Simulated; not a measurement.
**C2H4AlCl (SMILES C=[CH][AlH][Cl]) at BHLYP/def2-SVP**

What is the electronic atomisation energy of C2H4AlCl at BHLYP/def2-SVP? 

Program for the calculation: unnamed code.

55 further runs of the same task are left out: 55 set aside as unsound or not needed. Runs told in other sessions of the task aren't counted.

## Step 1: Starting point

C2H4AlCl has 8 atoms, charge 0, and is taken as a singlet. As SMILES, `C=[CH][AlH][Cl]`. Geometry: relaxed at PBE0-D4/def2-TZVP. This is one conformer, not always the lowest.

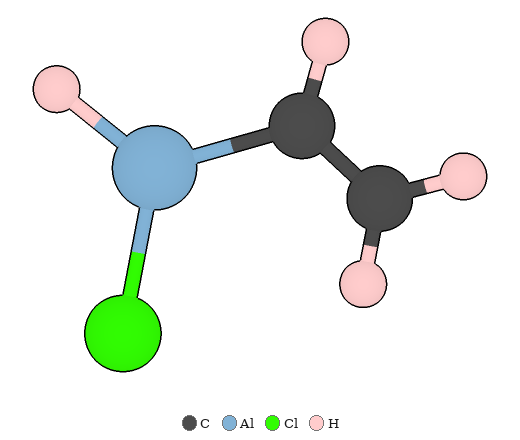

The structure, seen from a chosen angle (carbon dark grey, aluminium light blue, chlorine green, hydrogen pink).

## Step 2: The energy at BHLYP/def2-SVP

The input, in.yaml:

```yaml
crystal:
  periodic: [false, false, false]
  atoms:
    - symbol: C
      position_ang: [-0.360500, 1.303800, -0.310600]
    - symbol: C
      position_ang: [0.455600, 0.478900, 0.350300]
    - symbol: Al
      position_ang: [0.279600, -1.437300, 0.212700]
    - symbol: Cl
      position_ang: [-1.264200, -2.156100, -1.022900]
    - symbol: H
      position_ang: [-1.156200, 0.930300, -0.951000]
    - symbol: H
      position_ang: [-0.276800, 2.387000, -0.246600]
    - symbol: H
      position_ang: [1.226800, 0.936000, 0.970800]
    - symbol: H
      position_ang: [1.187800, -2.499800, 0.941600]
basis:
  gaussian: {orbitals: def2-SVP}
hamiltonian: {xc: {name: BHLYP}}
accuracy: high
output: {orbitals: {seedname: orbitals}}
```

On the command line:

```console
dft run in.yaml --threads 1 --pin off --max-ram 3480MiB --events-out events.jsonl --progress --plain --runs-dir runs
```

What it wrote:

```text
Warning: RAYON_NUM_THREADS=1 ignored (pool sized by the plan → 1); use --threads N
Functional definition: BHLYP
  name "BHLYP"
  parameter a = 0.5
  exchange = (1 - a)*b88_x + a*exact_x
  correlation = lyp_c
1846 factors; integrals over basis functions are off by at most 6.7e-9 eV
mean field evaluation 1: about -21247.5798 eV, gradient 3.5e1 eV
mean field evaluation 2: about -21248.4732 eV, gradient 2.9e1 eV
mean field evaluation 4: about -21250.7704 eV, gradient 1.6e0 eV
mean field evaluation 8: about -21251.0802 eV, gradient 1.0e-1 eV
mean field evaluation 16: about -21251.0803 eV, gradient 5.2e-5 eV
mean field -21251.08030573 eV, -780.9627967361 hartree, gradient 3.7e-8 eV, S^2 0.000000; 0 other end points of the search recorded, 0 dependent functions left out
reference -21251.08033338 eV, -780.9627977520 hartree; 23, 23 occupied and 61, 61 virtual orbitals, 1846 factors
Total energy: -21251.08033338 eV, -780.9627977520 hartree
```

Run time: 13 s. Hardware: 1 thread of Arm Neoverse N1, shared host; peak memory 0.27 GiB.

## Step 3: The Al atom, same level

The input, molecule.yaml:

```yaml
crystal:
  periodic: [false, false, false]
  atoms:
    - {symbol: Al, position_ang: [0.000000, 0.000000, 0.000000]}
basis:
  gaussian: {orbitals: def2-SVP}
magnetization: {spin_polarized: true, initial_magnetization: 1}
hamiltonian: {xc: {name: BHLYP}}
accuracy: high
```

On the command line:

```console
dft run molecule.yaml --threads 1 --pin off --max-ram 3480MiB --events-out events.jsonl --progress --plain --runs-dir runs
```

What it wrote:

```text
Warning: RAYON_NUM_THREADS=1 ignored (pool sized by the plan → 1); use --threads N
Functional definition: BHLYP
  name "BHLYP"
  parameter a = 0.5
  exchange = (1 - a)*b88_x + a*exact_x
  correlation = lyp_c
142 factors; integrals over basis functions are off by at most 1.6e-9 eV
mean field evaluation 1: about -6592.8540 eV, gradient 1.6e0 eV
mean field evaluation 2: about -6592.8957 eV, gradient 4.7e-1 eV
mean field evaluation 4: about -6592.8995 eV, gradient 2.4e-2 eV
mean field evaluation 8: about -6592.8995 eV, gradient 5.7e-5 eV
mean field -6592.89952026 eV, -242.2845885416 hartree, gradient 1.6e-8 eV, S^2 0.753417; 0 other end points of the search recorded, 0 dependent functions left out
reference -6592.89953462 eV, -242.2845890696 hartree; 7, 6 occupied and 11, 12 virtual orbitals, 142 factors
Total energy: -6592.89953462 eV, -242.2845890696 hartree
```

Wall time 0.95 s (1 thread of Arm Neoverse N1, shared host).

## Step 4: The C atom

The input, in.yaml:

```yaml
basis:
  gaussian: {orbitals: def2-SVP}
crystal:
  periodic: [false, false, false]
  atoms:
    - symbol: C
      position_ang: [0.000000, 0.000000, 0.000000]
magnetization: {spin_polarized: true, initial_magnetization: 2}
accuracy: high
hamiltonian: {xc: {name: BHLYP}}
```

Run the same way, it converges to -37.80198 Eh (log not shown).

## Step 5: The Cl atom

The input, in.yaml:

```yaml
basis:
  gaussian:
    orbitals: def2-SVP
crystal:
  periodic: [false, false, false]
  atoms:
    - {symbol: Cl, position_ang: [0.000000, 0.000000, 0.000000]}
total_charge: 0
magnetization:
  spin_polarized: true
  initial_magnetization: 1
hamiltonian:
  xc: {name: BHLYP}
accuracy: high
```

Run the same way, it converges to -459.99739 Eh (log not shown).

## Step 6: The H atom

The input, molecule.yaml:

```yaml
basis:
  gaussian: {orbitals: def2-SVP}
crystal:
  periodic: [false, false, false]
  atoms:
    - symbol: H
      position_ang: [0.000000, 0.000000, 0.000000]
total_charge: 0
magnetization: {spin_polarized: true, initial_magnetization: 1}
hamiltonian: {xc: {name: BHLYP}}
accuracy: high
```

Run the same way, it converges to -0.49784 Eh (log not shown).

## Step 7: Results

Level: BHLYP/def2-SVP.

| quantity | value |
| --- | --- |
| molecule: total energy | -780.96280 Eh |
| molecule: HOMO energy | -9.13 eV |
| molecule: LUMO energy | -0.67 eV |
| molecule: HOMO–LUMO gap | 8.46 eV |
| Al atom: total energy | -242.28459 Eh |
| Al atom: ⟨S²⟩ | 0.753 |
| C atom: total energy | -37.80198 Eh |
| C atom: ⟨S²⟩ | 2.003 |
| Cl atom: total energy | -459.99739 Eh |
| Cl atom: ⟨S²⟩ | 0.753 |
| H atom: total energy | -0.49784 Eh |
| H atom: ⟨S²⟩ | 0.750 |
| electronic atomisation energy | 29.538 eV |

Taking the molecule apart into free atoms costs 29.54 eV (2850 kJ/mol), before zero-point energy and without spin-orbit coupling.
